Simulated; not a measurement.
# TiSi3O8: the cell at several levels of theory

Aim: relax TiSi3O8 in the tetragonal host structure with PBE, r2SCAN and PBEsol and see how far the functionals disagree on the cell. This is a trial cell built on a prototype, not taken from a measured structure, and it needn't be the compound's ground state.

Program: an electronic-structure code. PAW datasets, plane waves, zero pressure. The structure was generated, not taken from experiment, and needn't be the ground state; spin polarisation is off.

## (1) The cell

This is the cell as the run starts from it, not yet at rest; its lengths are not the crystal's.

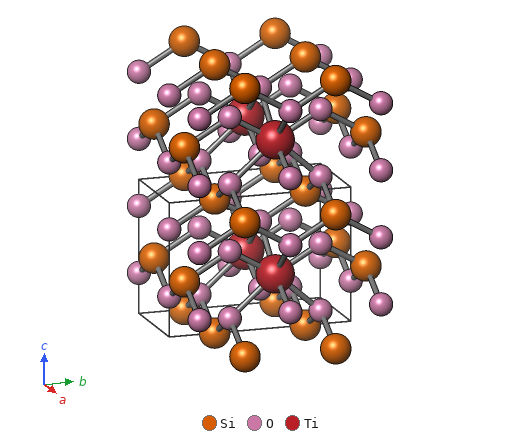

View slightly off an axis; silicon orange, oxygen pink, titanium red. 2×1×2 cells are drawn.

Coordinates:

```
CELL_PARAMETERS angstrom
3.09205 0.00000 0.00000
0.00000 6.18411 0.00000
0.00000 0.00000 4.48770
ATOMIC_POSITIONS crystal
Si 0.00000 0.75000 0.00000
Si 0.50000 0.00000 0.50000
O 0.50000 0.75000 0.69823
O 0.50000 0.75000 0.19823
O 0.00000 0.00000 0.30177
O 0.00000 0.00000 0.80177
Si 0.00000 0.25000 0.00000
Ti 0.50000 0.50000 0.50000
O 0.50000 0.25000 0.69823
O 0.50000 0.25000 0.19823
O 0.00000 0.50000 0.30177
O 0.00000 0.50000 0.80177
```

## (2) Relaxing with PBE

Input file input.yaml:

```yaml
crystal:
  lattice:
    - [3.09205378, 0.0, 0.0]
    - [0.0, 6.18410755, 0.0]
    - [0.0, 0.0, 4.48769652]
  atoms:
    - { symbol: Si, position: [0.0, 0.75, 0.0] }
    - { symbol: Si, position: [0.5, 0.0, 0.5] }
    - { symbol: O, position: [0.5, 0.75, 0.69822509] }
    - { symbol: O, position: [0.5, 0.75, 0.19822509] }
    - { symbol: O, position: [0.0, 0.0, 0.30177491] }
    - { symbol: O, position: [0.0, 0.0, 0.80177491] }
    - { symbol: Si, position: [0.0, 0.25, 0.0] }
    - { symbol: Ti, position: [0.5, 0.5, 0.5] }
    - { symbol: O, position: [0.5, 0.25, 0.69822509] }
    - { symbol: O, position: [0.5, 0.25, 0.19822509] }
    - { symbol: O, position: [0.0, 0.5, 0.30177491] }
    - { symbol: O, position: [0.0, 0.5, 0.80177491] }
kpoints:
  mp_grid: { grid: [8, 4, 6] }
hamiltonian:
  xc: pbe
scf:
  occupations: { method: fermi_dirac, width: 0.02 }
relax:
  f_tol: 0.005
  cell: {}
```

Output:

```text
Engine: dft, x86_64-unknown-linux-gnu
Pseudopotentials: kind: paw
Pseudopotential: Si, paw, valence charge 4, recommended cutoff 420 eV (normal), Si.paw
Pseudopotential: O, paw, valence charge 6, recommended cutoff 420 eV (normal), O.paw
Pseudopotential: Ti, paw, valence charge 12, recommended cutoff 420 eV (normal), Ti.paw
Functional definition: PBE
  parameter kappa = 0.804
  parameter beta = 0.06672455060314922
  exchange = pbe_x(kappa = kappa, mu = beta*pi^2/3)
  correlation = pbe_c(beta = beta)
Crystal: 12 atoms, lattice volume = 85.812 Å³
Basis set: ecut = 420 eV, 1673 PW (Γ), exchange–correlation on 48×90×60 points (8 copies of the dense FFT grid, shifted against one another)
Bands: 48, of which v1, the nominal top of the filled ones, is band 36 counted from 1 (35 counted from 0)
Symmetry: 4 space group operations
Space group: Pmm2 (ITA 25), of the structure as read, at distance tolerance 4.4e-5 Å
k-points: 60 of 192 (time reversal used)
Non-local potential: Si, projectors of the file, l = 0: 2, l = 1: 2, l = 2: 2
Non-local potential: O, projectors of the file, l = 0: 2, l = 1: 2, l = 2: 1
Non-local potential: Ti, projectors of the file, l = 0: 3, l = 1: 2, l = 2: 3, l = 3: 1
PAW form: soft (Blöchl's): semilocal exchange-correlation on the pseudo side does not see the compensation charge
PAW one-centre angular grid: Si, 110 points (default); XC on 64 Gauss nodes
PAW one-centre angular grid: O, 110 points (default); XC on 64 Gauss nodes
PAW one-centre angular grid: Ti, 590 points (default); XC on 64 Gauss nodes
Initial density: superposition of atomic densities (neutral atoms: chi_scale 0, normalization atom), corrected by the library's trained network
Initial wavefunctions: pseudopotential atomic-orbital guess
Functional: x = pbe(κ = 0.804, μ = 0.2195149727645171), c = pbe(β = 0.06672455060314922)
SCF iter   1: F=—  HF=-8948.583699 eV  |F-HF|=—  |Δ(HF+E_count)|=         —  Δρ=9.74e-3  dr2=6.64e-2  ethr=1.77e-3  ⟨swp⟩=6.1  Hψ=12216  notcnv=0  defer=71
preconditioner: auto → Resta (q_TF=auto, 2.650 Å⁻¹)  ε∞=4.7  [insulator: Δε(μ)=2.912 eV  Ē_g=17.519 eV  σ=0.020 eV  W_gap=1.00  n_scr=24 (ndim 8)  ℏωp=33.5 eV  f_vac=0.001  D(μ)=0.00/eV (n_scr^D=0)  ε∞_Penn≈4.7]
SCF iter   2: F=—  HF=-8948.572872 eV  |F-HF|=—  |Δ(HF+E_count)|=   1.08e-2  Δρ=4.92e-3  dr2=1.78e-2  ethr=9.22e-5  ⟨swp⟩=2.2  Hψ=4547  notcnv=0  defer=240
SCF iter   3: F=—  HF=-8948.569885 eV  |F-HF|=—  |Δ(HF+E_count)|=   2.99e-3  Δρ=9.21e-4  dr2=1.06e-3  ethr=2.48e-5  ⟨swp⟩=3.0  Hψ=4975  notcnv=0  defer=240
SCF iter   4: F=—  HF=-8948.569701 eV  |F-HF|=—  |Δ(HF+E_count)|=   1.84e-4  Δρ=2.40e-4  dr2=4.08e-5  ethr=1.47e-6  ⟨swp⟩=2.9  Hψ=4723  notcnv=0  defer=240
SCF iter   5: F=—  HF=-8948.570300 eV  |F-HF|=—  |Δ(HF+E_count)|=   5.99e-4  Δρ=6.53e-5  dr2=2.67e-6  ethr=5.67e-8  ⟨swp⟩=2.0  Hψ=4302  notcnv=0  defer=240
SCF iter   6: F=—  HF=-8948.570301 eV  |F-HF|=—  |Δ(HF+E_count)|=   1.17e-6  Δρ=1.85e-5  dr2=2.85e-7  ethr=3.71e-9  ⟨swp⟩=2.0  Hψ=4539  notcnv=0  defer=240
SCF iter   7: F=-8948.570301 eV  HF=-8948.570301 eV  |F-HF|=1.22e-9  |Δ(HF+E_count)|=   1.81e-7  Δρ=4.37e-6  dr2=1.27e-8  ethr=1.39e-10  ⟨swp⟩=4.8  Hψ=9551  notcnv=0
SCF 1 converged in 7 iterations: F = -8948.570301 eV  dr2 = 1.27e-8
relax step   1: F+E_penalty+E_count = -8948.57030117 eV  Δ(F+E_penalty+E_count) = +0.000e0 eV  max|allowed force component| = 4.204e0 eV/Å  Δτ_max = 0.0000 Å  P = +59.790 GPa  Ω = 85.812 Å³  (7 SCF iters, dr2 threshold 1.00e-7 eV, accepted)
[... from here on, the SCF cycles and remarks between the steps are left out, and one step in 5 is shown ...]
relax step   2: F+E_penalty+E_count = -8951.70317208 eV  Δ(F+E_penalty+E_count) = -3.133e0 eV  max|allowed force component| = 2.744e0 eV/Å  Δτ_max = 0.0824 Å  P = +22.381 GPa  Ω = 93.245 Å³  energy of the carried Pulay correction = -4.207e-2 eV  (6 SCF iters, dr2 threshold 1.20e-6 eV, accepted)
relax step   5: F+E_penalty+E_count = -8954.80784338 eV  Δ(F+E_penalty+E_count) = -2.790e-1 eV  max|allowed force component| = 8.211e-1 eV/Å  Δτ_max = 0.1478 Å  P = +0.330 GPa  Ω = 104.614 Å³  energy of the carried Pulay correction = -1.001e-1 eV  (7 SCF iters, dr2 threshold 1.20e-6 eV, accepted)
relax step  10: F+E_penalty+E_count = -8954.80210340 eV  Δ(F+E_penalty+E_count) = +8.867e-2 eV  max|allowed force component| = 1.625e0 eV/Å  Δτ_max = 0.1788 Å  P = +4.430 GPa  Ω = 104.761 Å³  energy of the carried Pulay correction = -1.008e-1 eV  (7 SCF iters, dr2 threshold 1.20e-6 eV, rejected (line search))
relax step  15: F+E_penalty+E_count = -8954.86365699 eV  Δ(F+E_penalty+E_count) = +2.514e-1 eV  max|allowed force component| = 2.255e0 eV/Å  Δτ_max = 0.0683 Å  P = -5.835 GPa  Ω = 106.854 Å³  energy of the carried Pulay correction = -1.107e-1 eV  (6 SCF iters, dr2 threshold 1.20e-6 eV, rejected (line search))
relax step  20: F+E_penalty+E_count = -8955.13379766 eV  Δ(F+E_penalty+E_count) = -7.700e-6 eV  max|allowed force component| = 5.731e-3 eV/Å  Δτ_max = 0.0007 Å  P = +0.008 GPa  Ω = 105.197 Å³  energy of the carried Pulay correction = -1.029e-1 eV  (6 SCF iters, dr2 threshold 2.12e-9 eV, accepted)
relax step  25: F+E_penalty+E_count = -8956.69698666 eV  Δ(F+E_penalty+E_count) = -3.358e-2 eV  max|allowed force component| = 2.977e-1 eV/Å  Δτ_max = 0.0562 Å  P = -0.325 GPa  Ω = 118.003 Å³  energy of the carried Pulay correction = -1.178e-1 eV  (8 SCF iters, dr2 threshold 1.20e-6 eV, accepted)
relax step  30: F+E_penalty+E_count = -8956.70303021 eV  Δ(F+E_penalty+E_count) = +1.233e-4 eV  max|allowed force component| = 4.780e-3 eV/Å  Δτ_max = 0.0006 Å  P = +0.004 GPa  Ω = 117.993 Å³  energy of the carried Pulay correction = -1.179e-1 eV  (5 SCF iters, dr2 threshold 1.60e-8 eV, accepted)
relax step  35: F+E_penalty+E_count = -8957.02988047 eV  Δ(F+E_penalty+E_count) = -1.045e-3 eV  max|allowed force component| = 2.376e-2 eV/Å  Δτ_max = 0.0031 Å  P = +0.014 GPa  Ω = 125.339 Å³  energy of the carried Pulay correction = -4.714e-2 eV  (6 SCF iters, dr2 threshold 6.50e-7 eV, accepted)
relax step  40: F+E_penalty+E_count = -8957.02939777 eV  Δ(F+E_penalty+E_count) = -2.491e-5 eV  max|allowed force component| = 6.532e-3 eV/Å  Δτ_max = 0.0016 Å  P = +0.003 GPa  Ω = 125.424 Å³  energy of the carried Pulay correction = -4.793e-2 eV  (7 SCF iters, dr2 threshold 5.38e-9 eV, accepted)
relax step  45: F+E_penalty+E_count = -8957.11014172 eV  Δ(F+E_penalty+E_count) = -2.030e-4 eV  max|allowed force component| = 1.027e-1 eV/Å  Δτ_max = 0.0111 Å  P = -0.065 GPa  Ω = 130.297 Å³  energy of the carried Pulay correction = -2.687e-2 eV  (7 SCF iters, dr2 threshold 5.42e-7 eV, accepted)
relax step  50: F+E_penalty+E_count = -8957.23285964 eV  Δ(F+E_penalty+E_count) = +4.544e-2 eV  max|allowed force component| = 1.004e0 eV/Å  Δτ_max = 0.1129 Å  P = +0.279 GPa  Ω = 125.109 Å³  energy of the carried Pulay correction = +2.940e-3 eV  (7 SCF iters, dr2 threshold 1.20e-6 eV, rejected (line search))
relax step  55: F+E_penalty+E_count = -8957.35657168 eV  Δ(F+E_penalty+E_count) = -1.025e-4 eV  max|allowed force component| = 1.947e-2 eV/Å  Δτ_max = 0.0024 Å  P = -0.047 GPa  Ω = 128.096 Å³  energy of the carried Pulay correction = -1.234e-2 eV  (6 SCF iters, dr2 threshold 1.55e-7 eV, accepted)
relax step  60: F+E_penalty+E_count = -8957.42791477 eV  Δ(F+E_penalty+E_count) = -1.228e-3 eV  max|allowed force component| = 5.641e-2 eV/Å  Δτ_max = 0.0064 Å  P = -0.172 GPa  Ω = 131.706 Å³  energy of the carried Pulay correction = -1.724e-2 eV  (6 SCF iters, dr2 threshold 9.67e-7 eV, accepted)
relax step  65: F+E_penalty+E_count = -8957.44613258 eV  Δ(F+E_penalty+E_count) = +1.278e-3 eV  max|allowed force component| = 3.085e-2 eV/Å  Δτ_max = 0.0059 Å  P = -0.034 GPa  Ω = 134.620 Å³  energy of the carried Pulay correction = -1.481e-2 eV  (6 SCF iters, dr2 threshold 2.61e-7 eV, accepted)
relax step  70: F+E_penalty+E_count = -8957.45689122 eV  Δ(F+E_penalty+E_count) = -4.691e-5 eV  max|allowed force component| = 1.668e-2 eV/Å  Δτ_max = 0.0015 Å  P = +0.019 GPa  Ω = 136.377 Å³  energy of the carried Pulay correction = -8.583e-3 eV  (7 SCF iters, dr2 threshold 9.12e-9 eV, rejected (line search))
relax step  75: F+E_penalty+E_count = -8957.46182083 eV  Δ(F+E_penalty+E_count) = +7.065e-4 eV  max|allowed force component| = 4.533e-3 eV/Å  Δτ_max = 0.0015 Å  P = -0.010 GPa  Ω = 137.410 Å³  energy of the carried Pulay correction = -4.829e-3 eV  (8 SCF iters, dr2 threshold 1.71e-9 eV, accepted)
relax step  79: F+E_penalty+E_count = -8957.46736880 eV  Δ(F+E_penalty+E_count) = -2.762e-3 eV  max|allowed force component| = 6.463e-4 eV/Å  Δτ_max = 0.0000 Å  P = +0.009 GPa  Ω = 138.023 Å³  stress off target by 3.96e-2 GPa  SCF on the basis re-selected at this cell (its energy is not comparable with the rows above)  (6 SCF iters)
[... 1 line left out ...]
SCF converged after 6 iterations
Free energy (F): -8957.467369 eV
Harris-Foulkes:  -8957.467369 eV  (|F-HF|=1.60e-10)
Internal energy: -8957.467369 eV  (E = F + TS)
E sigma→0 (E₀):  -8957.467369 eV
Fermi energy:    6.648062 eV
--- Per-component energies (eV) ---
  E_band       = -390.994377
  E_kinetic    = 1825.311874
  E_local      = -5621.929503  (includes V_loc(G=0)·N_el)
  E_nonlocal   = 456.335338
  E_hartree    = 2218.926122
  E_xc         = -858.282437
  E_vxc        = -1022.537894  (∫ρ·V_xc dr)
  E_paw        = -3852.755043  (= ΣΔE_a)
  E_vpaw       = -466.046936  (= ΣTr[D̂ρ^β])
  E_aug_tail   = 0.020280  (compensation charges beyond the density's cutoff)
  E_ewald      = -3125.093998
  E_smearing   = -0.000000  (= −TS)
  E_closure    = -0.000000  (closes the sum)
  Σ components = -8957.467369   (vs F -8957.467369, Δ=0.00e0)
--- Forces (eV/Å), atoms counted from 1 ---
  atom   1  Si    -0.00000000    -0.00057196     0.00033457
  atom   2  Si    -0.00000000     0.00000000    -0.00053472
  atom   3  O     -0.00000000     0.00001494     0.00008970
  atom   4  O      0.00000000     0.00018086    -0.00050414
  atom   5  O      0.00000000     0.00000000     0.00064707
  atom   6  O      0.00000000     0.00000000    -0.00000398
  atom   7  Si     0.00000000     0.00057196     0.00033457
  atom   8  Ti     0.00000000     0.00000000    -0.00061609
  atom   9  O      0.00000000    -0.00001494     0.00008970
  atom  10  O     -0.00000000    -0.00018086    -0.00050414
  atom  11  O      0.00000000     0.00000000     0.00033321
  atom  12  O     -0.00000000     0.00000000     0.00034392
  max |Σ_I F_I| component: 9.67e-6 eV/Å
--- Stress (GPa, compression-positive) ---
       -0.003789       0.000000       0.000000
        0.000000      -0.008525       0.000000
        0.000000       0.000000       0.039649
  P = ⅓ Tr σ = 0.0091 GPa (0.091 kbar)
--- Band table (eV; the first three rows and the last of 60) ---
[... 4 lines left out ...]
--- Relaxed structure (70 steps of the walk, 65 accepted, 9 SCFs on fresh bases) ---
  F+E_penalty+E_count = -8957.46736880 eV   max|allowed force component| = 6.463e-4 eV/Å   (the final SCF, on the basis selected at the relaxed cell)
  cell:  # Å, volume = 138.0233 Å³
    - [2.896000448047694, 0.0, 0.0]
    - [0.0, 6.339800238409491, 0.0]
    - [0.0, 0.0, 7.517583775285209]
  atoms:
    - { symbol: Si, position: [3.7140717551793086e-34, 0.7483677640915225, -0.057571684751140564] }
    - { symbol: Si, position: [0.49999999999999994, -4.663805022926697e-20, 0.5351768926124958] }
    - { symbol: O, position: [0.49999999999999994, 0.7863748009853481, 0.6590443445532582] }
    - { symbol: O, position: [0.49999999999999994, 0.717803371114959, 0.046815152320782615] }
    - { symbol: O, position: [-1.234779833444808e-34, -4.663805022926697e-20, 0.4240552898184288] }
    - { symbol: O, position: [-1.234779833444808e-34, -4.663805022926697e-20, 0.8946561953690416] }
    - { symbol: Si, position: [1.120425839017407e-34, 0.25163223590847694, -0.057571684751140564] }
    - { symbol: Ti, position: [0.49999999999999994, 0.49999999999999994, 0.5849201442777472] }
    - { symbol: O, position: [0.49999999999999994, 0.21362519901465182, 0.6590443445532582] }
    - { symbol: O, position: [0.49999999999999994, 0.2821966288850408, 0.04681515232078261] }
    - { symbol: O, position: [-1.234779833444808e-34, 0.49999999999999994, 0.44127536291550906] }
    - { symbol: O, position: [-1.234779833444808e-34, 0.49999999999999994, 0.8233404907609757] }
```

Run time: 3.1 min. Hardware: 1 × NVIDIA H100 80GB HBM3 with 2 threads of AMD EPYC 7R13 (Zen 3), shared host; peak host memory 1.4 GiB.

The path of the relaxation: (the first and last twelve)

```tsv
step	energy change (meV/atom)	largest force (eV/Å)	pressure (GPa)	volume (Å³/atom)
1	0.0	4.2037	59.79	7.151
2	-261.1	2.7444	22.38	7.770
3	-427.6	1.9656	0.20	8.372
4	-496.5	1.1270	2.76	8.451
5	-519.8	0.8211	0.33	8.718
6	-525.0	0.2192	-0.16	8.744
7	-525.8	0.1710	-0.03	8.727
8	-526.1	0.0796	0.07	8.723
9	-526.7	0.3010	0.12	8.724
10*	-519.3	1.6251	4.43	8.730
11	-529.4	0.4659	-0.42	8.761
12	-536.5	0.5981	0.15	8.790
68	-740.8	0.0093	0.07	11.319
69	-740.5	0.0118	-0.05	11.366
70*	-740.5	0.0167	0.02	11.365
71	-740.6	0.0076	0.00	11.364
72	-740.6	0.0024	0.00	11.364
73	-741.3	0.0024	0.03	11.364
74	-741.0	0.0052	0.03	11.438
75	-741.0	0.0045	-0.01	11.451
76	-741.4	0.0046	0.01	11.451
77	-741.2	0.0067	0.01	11.499
78	-741.2	0.0006	0.00	11.502
79	-741.4	0.0006	0.01	11.502
```

A star marks a trial step that the optimiser took back.

Steps 73, 76, 79 solve the same cell on a plane-wave basis chosen anew, so the energy can jump there without a move.

The table lists every geometry solved, with passes on a fresh basis, whose energies don't compare exactly with the rows above.

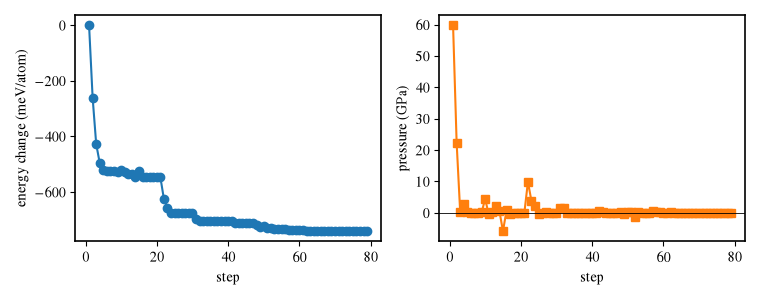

Energy (left) and pressure (right) by step.

Edges and angles are those of the input's own cell, so that the axes keep their names.

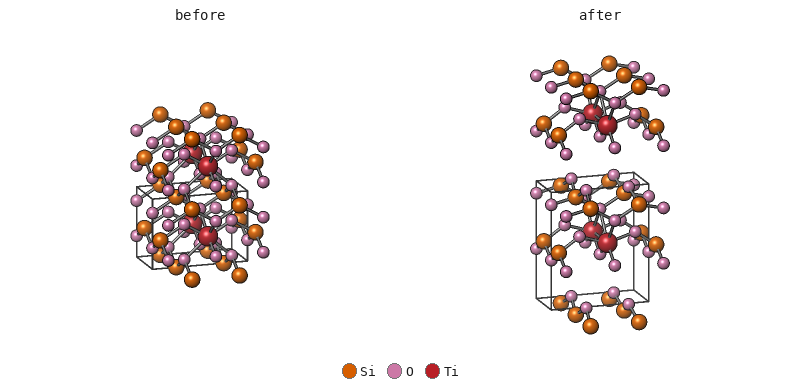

The cell before (left) and after (right), drawn at the same scale.

```
                       before   after    change
                a (Å)   3.092   2.896   -6.34 %
                b (Å)   6.184   6.340   +2.52 %
                c (Å)   4.488   7.518  +67.52 %
                α (°)  90.000  90.000   +0.00 %
                β (°)  90.000  90.000   +0.00 %
                γ (°)  90.000  90.000   +0.00 %
     volume (Å³/atom)   7.151  11.502  +60.84 %
shortest distance (Å)   1.784   1.635   -8.32 %
          space group    Pmm2    Pmm2      same
```

[end of part 1 of 3]
